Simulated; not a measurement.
CH6OSi···HF

The calculation's input:

```
crystal:
  periodic: [false, false, false]
  atoms:
    - {symbol: Si, position_ang: [0.544644, 0.286424, 1.271714]}
    - {symbol: H, position_ang: [1.671473, -0.472157, 0.627591]}
    - {symbol: O, position_ang: [-0.903633, -0.163525, 0.673666]}
    - {symbol: C, position_ang: [-1.375571, 0.155521, -0.621466]}
    - {symbol: H, position_ang: [0.815816, 1.728808, 1.034150]}
    - {symbol: H, position_ang: [0.554042, -0.046186, 2.711979]}
    - {symbol: H, position_ang: [1.689198, -1.013614, -0.956698]}
    - {symbol: F, position_ang: [1.544650, -1.187292, -1.857462]}
    - {symbol: H, position_ang: [-0.838967, -0.411108, -1.387372]}
    - {symbol: H, position_ang: [-2.434293, -0.102249, -0.664744]}
    - {symbol: H, position_ang: [-1.267460, 1.225378, -0.831260]}
basis:
  gaussian: {orbitals: def2-TZVPP}
hamiltonian: {xc: pbe0, dispersion: d4}
output: {orbitals: {seedname: orbitals}}
```

Command:

```sh
dft run in.yaml --threads 4 --pin off --events-out ev --progress --plain --max-ram 9574MiB
```

The reactant side of a reaction path; geometry: PBE0-D4/def2-TZVP.

These are results of RKS PBE0-D4/def2-TZVPP, not measurements.

What will maps of the electron density and electron localisation function show?

Answer. C–O (1.41 Å): ρ at the midpoint is about 2 e/Å³, with its minimum of 1.7 e/Å³ about 0.5 Å from C; the ELF peaks at about 0.90 between the atoms: a polar covalent bond.
Si–O (1.63 Å): the density is about 1.2 e/Å³ at the midpoint; the ELF peaks at about 0.90 between the atoms: a polar covalent bond.
Si–H (1.48 Å): ρ at the midpoint is about 0.84 e/Å³; the ELF climbs to about 1 towards the hydrogen, as it does in any bond to H.

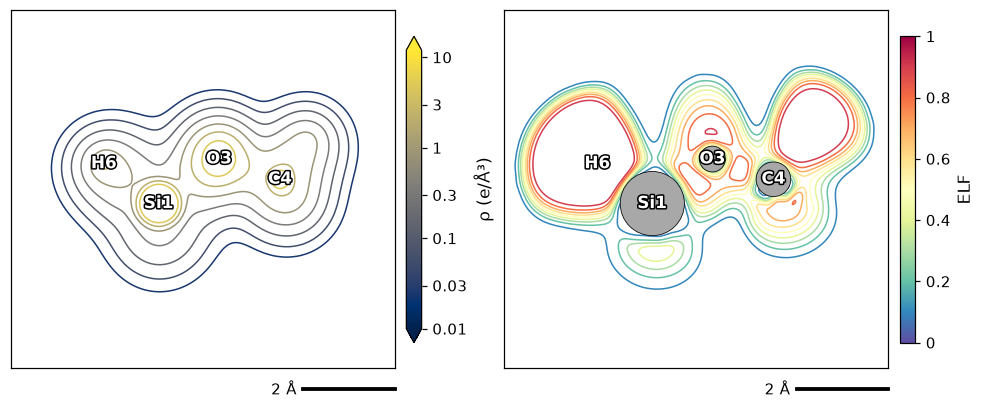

Computed electron density and electron localisation function on the plane of atoms O3, Si1 and H6, in this order. Grey discs cover the atomic cores in the ELF map. 

Timing: the PBE0-D4/def2-TZVPP run behind this (11 atoms in its input) took 2 s of wall time on 4 threads of Arm Neoverse V1. The host was shared with other jobs. The program was a development build.
